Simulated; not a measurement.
# AlNH5Br: geometry relaxation

System: AlNH5Br.
Method: RKS PBE0-D4/def2-SVP.

The input holds or restrains some coordinates. Figures and captions count atoms from 1; the log counts them from 0 in places.

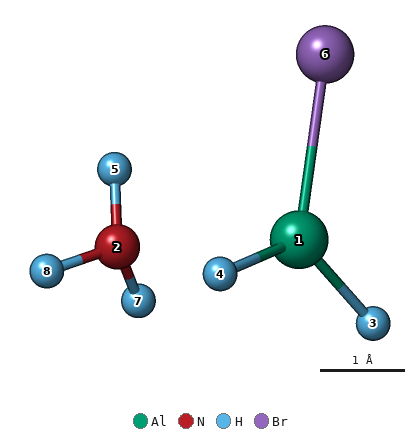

**Figure 1.** The starting structure (ball-and-stick view, seen at a tilt; atoms are numbered from 1 in the order of the input). Sticks mark near contacts.

### Input file
```yaml
crystal:
  periodic: [false, false, false]
  atoms:
    - { symbol: Al, position_ang: [-0.966304, -1.206783, 0.07349] }
    - { symbol: "N", position_ang: [0.764126, 1.135955, -0.227133] }
    - { symbol: H, position_ang: [-0.511974, -1.816783, -1.317424] }
    - { symbol: H, position_ang: [-2.26034, -0.318389, 0.295822] }
    - { symbol: H, position_ang: [1.376006, 1.032538, 0.532272] }
    - { symbol: Br, position_ang: [0.174046, -1.876035, 1.930935] }
    - { symbol: H, position_ang: [1.236257, 1.076382, -1.127336] }
    - { symbol: H, position_ang: [0.188185, 1.973012, -0.160629] }
basis:
  gaussian: { orbitals: def2-SVP }
hamiltonian:
  xc: pbe0
  dispersion: d4
output:
  forces: true
relax:
  f_tol: 0.02
  max_steps: 50
  escape_saddle: false
  constraints: [{ distance: [0, 5] }, { distance: [0, 1] }]
scf:
  lower_state_search: "off"
```

Run as:
```bash
dft run input.yaml --threads 1 --pin off --max-ram 2560MiB --backend cpu --events-out ev --progress --plain --runs-dir out
```

### What the program printed
```
The last accepted step is kept in [file] (removed where the run ends without a failure and the disk answers)
Engine: dft, aarch64-unknown-linux-gnu
Functional definition: PBE0
  parameter a = 0.25
  parameter kappa = 0.804
  parameter beta = 0.06672455060314922
  exchange = (1 - a)*pbe_x(kappa = kappa, mu = beta*pi^2/3) + a*exact_x
  correlation = pbe_c(beta = beta)
these checks for a lower state are left out or cut short: stability, starts, cluster_reference, orbital_swaps, neighbouring_geometries, increment
932 factors; integrals over basis functions are off by at most 3.3e-4 eV
mean field evaluation 1: about -78187.5854 eV, gradient 4.5e1 eV
mean field evaluation 2: about -78183.0880 eV, gradient 6.2e1 eV
mean field evaluation 4: about -78191.7662 eV, gradient 1.1e0 eV
mean field evaluation 8: about -78191.7791 eV, gradient 1.7e-2 eV
mean field evaluation 16: about -78191.7791 eV, gradient 2.3e-6 eV
mean field -78191.77906408 eV, -2873.4948803136 hartree, gradient 2.3e-6 eV, S^2 0.000000; 0 other end points of the search recorded, 0 dependent functions left out
the calculation of the forces begins
reference -78191.77909334 eV, -2873.4948813890 hartree; 30, 30 occupied and 59, 59 virtual orbitals, 932 factors
relax step   1: F+E_penalty+E_count = -78191.88592842 eV  Δ(F+E_penalty+E_count) = +0.000e0 eV  max|allowed force component| = 1.626e0 eV/Å  Δτ_max = 0.0000 Å  (13 SCF iters, accepted)
  distance Al 0 - Br 5 held at 2.280000 Å   reaction = -7.1954e-2 eV/Å
  distance Al 0 - N 1 held at 2.928000 Å   reaction = +1.4310e0 eV/Å
these checks for a lower state are left out or cut short: stability, starts, cluster_reference, orbital_swaps, neighbouring_geometries, increment
932 factors; integrals over basis functions are off by at most 3.9e-4 eV
mean field -78191.83290610 eV, -2873.4968589711 hartree, gradient 1.3e-6 eV, S^2 0.000000; 0 other end points of the search recorded, 0 dependent functions left out
the calculation of the forces begins
reference -78191.83293585 eV, -2873.4968600646 hartree; 30, 30 occupied and 59, 59 virtual orbitals, 932 factors
relax step   2: F+E_penalty+E_count = -78191.93774015 eV  Δ(F+E_penalty+E_count) = -5.181e-2 eV  max|allowed force component| = 4.310e-1 eV/Å  Δτ_max = 0.1120 Å  (18 SCF iters, accepted)
  distance Al 0 - Br 5 held at 2.280000 Å   reaction = -1.2944e-1 eV/Å
  distance Al 0 - N 1 held at 2.928000 Å   reaction = +9.7996e-1 eV/Å
these checks for a lower state are left out or cut short: stability, starts, cluster_reference, orbital_swaps, neighbouring_geometries, increment
932 factors; integrals over basis functions are off by at most 4.0e-4 eV
mean field -78191.82832925 eV, -2873.4966907752 hartree, gradient 5.7e-7 eV, S^2 0.000000; 0 other end points of the search recorded, 0 dependent functions left out
the calculation of the forces begins
reference -78191.82835926 eV, -2873.4966918778 hartree; 30, 30 occupied and 59, 59 virtual orbitals, 932 factors
relax step   3: F+E_penalty+E_count = -78191.93365639 eV  Δ(F+E_penalty+E_count) = +4.084e-3 eV  max|allowed force component| = 7.705e-1 eV/Å  Δτ_max = 0.1944 Å  (17 SCF iters, rejected (line search))
  distance Al 0 - Br 5 held at 2.280000 Å   reaction = -2.0700e-2 eV/Å
  distance Al 0 - N 1 held at 2.928000 Å   reaction = +8.0220e-1 eV/Å
these checks for a lower state are left out or cut short: stability, starts, cluster_reference, orbital_swaps, neighbouring_geometries, increment
932 factors; integrals over basis functions are off by at most 3.6e-4 eV
mean field evaluation 32: about -78191.8390 eV, gradient 4.3e-2 eV
mean field -78191.85029790 eV, -2873.4974981082 hartree, gradient 9.3e-7 eV, S^2 0.000000; 0 other end points of the search recorded, 0 dependent functions left out
the calculation of the forces begins
reference -78191.85032785 eV, -2873.4974992089 hartree; 30, 30 occupied and 59, 59 virtual orbitals, 932 factors
relax step   4: F+E_penalty+E_count = -78191.95523303 eV  Δ(F+E_penalty+E_count) = -1.749e-2 eV  max|allowed force component| = 1.966e-1 eV/Å  Δτ_max = 0.0972 Å  (18 SCF iters, accepted)
  distance Al 0 - Br 5 held at 2.280000 Å   reaction = -1.9880e-2 eV/Å
  distance Al 0 - N 1 held at 2.928000 Å   reaction = +9.0085e-1 eV/Å
these checks for a lower state are left out or cut short: stability, starts, cluster_reference, orbital_swaps, neighbouring_geometries, increment
932 factors; integrals over basis functions are off by at most 3.7e-4 eV
mean field -78191.85433042 eV, -2873.4976463004 hartree, gradient 6.4e-7 eV, S^2 0.000000; 0 other end points of the search recorded, 0 dependent functions left out
the calculation of the forces begins
reference -78191.85436037 eV, -2873.4976474013 hartree; 30, 30 occupied and 59, 59 virtual orbitals, 932 factors
relax step   5: F+E_penalty+E_count = -78191.95919359 eV  Δ(F+E_penalty+E_count) = -3.961e-3 eV  max|allowed force component| = 1.737e-2 eV/Å  Δτ_max = 0.0219 Å  (19 SCF iters, accepted)
  distance Al 0 - Br 5 held at 2.280000 Å   reaction = -5.5695e-2 eV/Å
  distance Al 0 - N 1 held at 2.928000 Å   reaction = +9.0604e-1 eV/Å
```

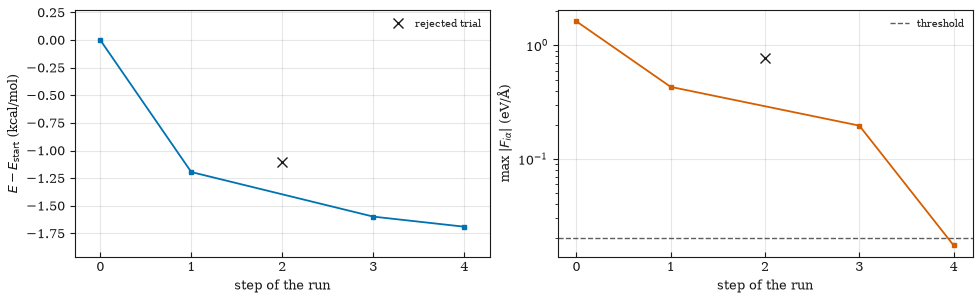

**Figure 2.** Progress of the restrained relaxation, step by step (the first geometry is step 0 here and step 1 in the log).

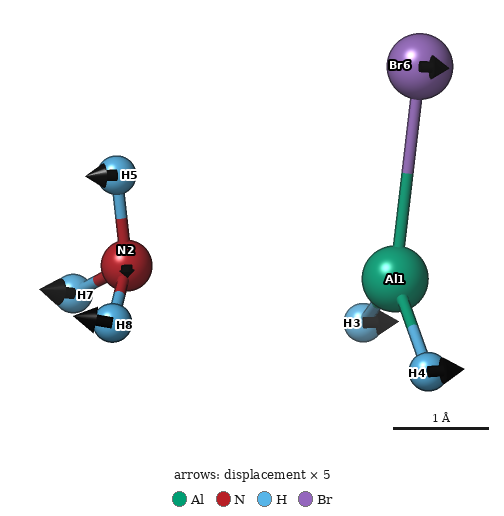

**Figure 3.** The starting structure with the displacements as black arrows, magnified 5 times (ball-and-stick view, seen at a tilt). The two geometries are laid on each other by the best rigid fit. Over 4 geometry steps the energy falls by 1.69 kcal/mol. Largest force component: 1.6 eV/Å at the start, 0.017 eV/Å at the end. The line search rejected the trial step at point 2 (counted from 0) and went back. H8 moves most after the best rigid fit: 0.085 Å. Largest moves by element: H 0.085 Å, Br 0.065 Å, N 0.027 Å, Al 0.005 Å. Distances before and after: N2–H5 0.981 → 1.018 Å. Among the angles that change: H5–N2–H7 112.9° → 107.8°, H7–N2–H8 111.6° → 107.9°. (Atoms are counted from 1 in the order of the input.)

```
Total energy: -78191.95922355 eV, -2873.5015010519 hartree
Atom 0 at    -0.968452    -1.210596     0.075220 Å, force     0.503163     0.742195    -0.141751 eV/Å
Atom 1 at     0.747709     1.139594    -0.248166 Å, force    -0.542777    -0.724841     0.082694 eV/Å
Atom 2 at    -0.557018    -1.876768    -1.299781 Å, force     0.004221    -0.008491    -0.012491 eV/Å
Atom 3 at    -2.299920    -0.387740     0.308241 Å, force    -0.011064     0.006877     0.003111 eV/Å
Atom 4 at     1.413261     1.089642     0.520716 Å, force     0.014910     0.004195     0.012941 eV/Å
Atom 5 at     0.135484    -1.927894     1.936727 Å, force     0.030335    -0.016761     0.048002 eV/Å
Atom 6 at     1.276371     1.147738    -1.118029 Å, force     0.002172    -0.003916     0.002251 eV/Å
Atom 7 at     0.252568     2.025921    -0.174931 Å, force    -0.000959     0.000743     0.005242 eV/Å
Dipole moment:     0.324238     0.746170    -0.341738 e Å
Checks for a lower state left out: stability, starts, cluster_reference, orbital_swaps, neighbouring_geometries, increment
```

### Trajectory as extended XYZ (Å, eV, eV/Å), 5 frames, from step=1 to step=5
```
8
Properties=species:S:1:pos:R:3:forces:R:3 step=1 energy=-78191.88593
Al   -0.9663   -1.2068    0.0735    0.6515   0.9638  -0.1899
N     0.7641    1.1360   -0.2271   -2.0423  -0.7909  -1.4793
H    -0.5120   -1.8168   -1.3174   -0.0768  -0.0843   0.0410
H    -2.2603   -0.3184    0.2958   -0.0438  -0.1122   0.0108
H     1.3760    1.0325    0.5323    1.1898   0.0077   1.2825
Br    0.1740   -1.8760    1.9309   -0.0184  -0.0860   0.0601
H     1.2363    1.0764   -1.1273    0.0437   0.1585   0.2540
H     0.1882    1.9730   -0.1606    0.2963  -0.0565   0.0208
8
Properties=species:S:1:pos:R:3:forces:R:3 step=2 energy=-78191.93774
Al   -0.9483   -1.1915    0.0779    0.3384   0.6830  -0.2599
N     0.7534    1.1664   -0.2647   -1.0006  -0.8027  -0.3070
H    -0.5578   -1.8865   -1.2951    0.0212   0.0455   0.0491
H    -2.3002   -0.3929    0.3127    0.0690   0.0016   0.0036
H     1.3477    0.9974    0.5349    0.2977   0.1724   0.1622
Br    0.1507   -1.9141    1.9403    0.0667   0.0259   0.0472
H     1.2923    1.1655   -1.1296    0.0390   0.0020   0.2088
H     0.2622    2.0556   -0.1763    0.1686  -0.1278   0.0961
8
Properties=species:S:1:pos:R:3:forces:R:3 step=3 energy=-78191.93366 accepted=F
Al   -0.9715   -1.1949    0.0576    0.5270   0.6594  -0.0507
N     0.7762    1.1381   -0.2176   -0.2166  -0.7342   0.4906
H    -0.5696   -1.8900   -1.3096   -0.0030   0.0605  -0.0010
H    -2.3173   -0.3932    0.3026    0.0388   0.0273  -0.0385
H     1.4814    1.1380    0.5473   -0.6616   0.0703  -0.7705
Br    0.1375   -1.9053    1.9188    0.0266  -0.0384   0.0659
H     1.2463    1.1160   -1.1226    0.0893   0.0256   0.1876
H     0.2170    1.9912   -0.1764    0.1995  -0.0704   0.1166
8
Properties=species:S:1:pos:R:3:forces:R:3 step=4 energy=-78191.95523
Al   -0.9728   -1.2178    0.0815    0.6072   0.7735  -0.1169
N     0.7377    1.1339   -0.2599   -0.3378  -0.7231   0.3016
H    -0.5520   -1.8562   -1.2941    0.0262  -0.0970  -0.1014
H    -2.2878   -0.3852    0.3045   -0.1433   0.0572   0.0466
H     1.4009    1.0766    0.5161   -0.0998  -0.0126  -0.0916
Br    0.1366   -1.9289    1.9421    0.0203  -0.0227   0.0452
H     1.2852    1.1533   -1.1181   -0.0528   0.0131  -0.0310
H     0.2522    2.0242   -0.1720   -0.0201   0.0116  -0.0526
8
Properties=species:S:1:pos:R:3:forces:R:3 step=5 energy=-78191.95919
Al   -0.9685   -1.2106    0.0752    0.5032   0.7422  -0.1418
N     0.7477    1.1396   -0.2482   -0.5428  -0.7248   0.0827
H    -0.5570   -1.8768   -1.2998    0.0042  -0.0085  -0.0125
H    -2.2999   -0.3877    0.3082   -0.0111   0.0069   0.0031
H     1.4133    1.0896    0.5207    0.0149   0.0042   0.0129
Br    0.1355   -1.9279    1.9367    0.0303  -0.0168   0.0480
H     1.2764    1.1477   -1.1180    0.0022  -0.0039   0.0023
H     0.2526    2.0259   -0.1749   -0.0010   0.0007   0.0052
```

### Key numbers

| quantity | value |
| --- | --- |
| outcome | converged under the restraints of the input |
| total energy | −78191.9592 eV |
| mean-field energy | −78191.8544 eV |
| largest force (length of the vector) at the end, held atoms and coordinates included | 0.909 eV/Å |
| hardware | 1 thread of Arm Neoverse V2, 24 GiB of memory available, shared host |
| wall time | 12 s |
| peak memory | 0.16 GiB |
